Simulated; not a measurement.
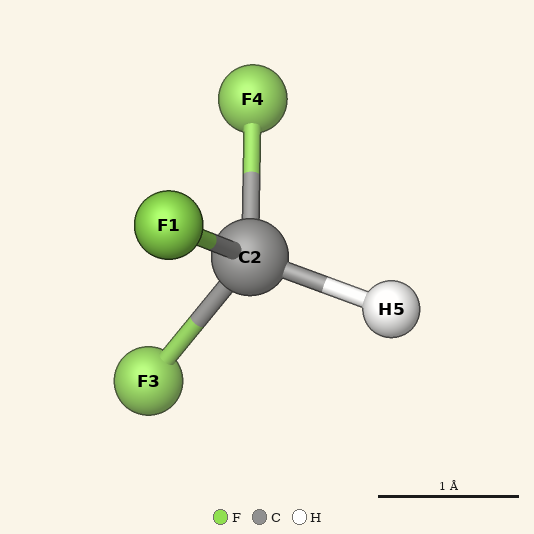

Computed geometry: PBE0-D4/def2-TZVP optimisation. No frequency run is at hand to confirm it as a minimum.

What are the angles F1–C2–F3, F1–C2–H5?

```csv
angle,degrees
F1–C2–F3,108.5
F1–C2–H5,110.4
```

Time and hardware: the PBE0-D4/def2-TZVP relaxation behind this took 20 s of wall time on one NVIDIA H100 GPU, with 2 threads (processor not recorded). Shared GPU; development build.
